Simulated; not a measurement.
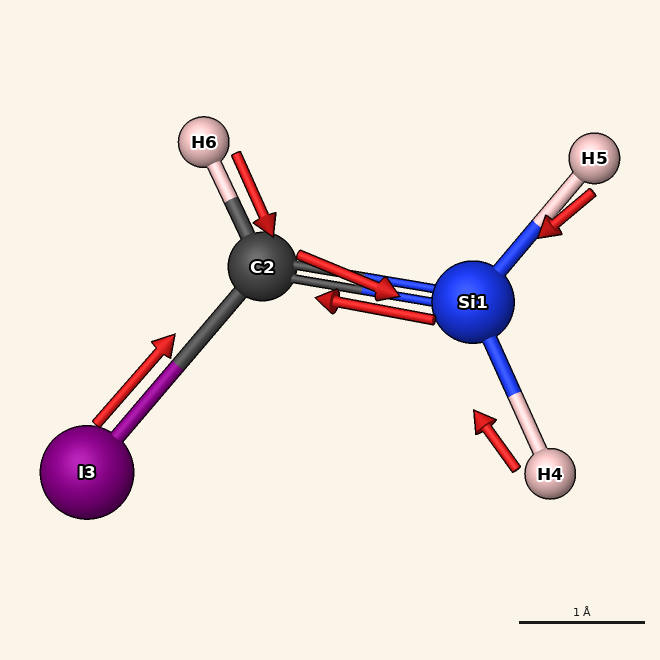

Arrows show the forces on the atoms, 0.6 Å of arrow for 1 eV/Å; forces under a tenth of the largest aren't drawn. Level of theory: r2SCAN-D4/def2-TZVPP.

Along which bond is the force strongest?

Answer. Si1–C2, now 1.829 Å: the forces pull its atoms together, so a first step downhill shortens it.

List the force components in the frame of the picture (x right, y up, z towards the viewer), in eV/Å.

```json
{"atom": "Si1", "Fx": "−1.61", "Fy": "0.30", "Fz": "−0.65"}
{"atom": "C2", "Fx": "1.37", "Fy": "−0.57", "Fz": "0.61"}
{"atom": "I3", "Fx": "1.07", "Fy": "1.23", "Fz": "0.27"}
{"atom": "H4", "Fx": "−0.59", "Fy": "0.82", "Fz": "−0.20"}
{"atom": "H5", "Fx": "−0.76", "Fy": "−0.63", "Fz": "−0.22"}
{"atom": "H6", "Fx": "0.51", "Fy": "−1.14", "Fz": "0.18"}
```

Time and hardware: the r2SCAN-D4/def2-TZVPP run behind this (6 atoms in its input) took 1.2 s (wall time) on 4 threads (processor not recorded). The program was a development build.
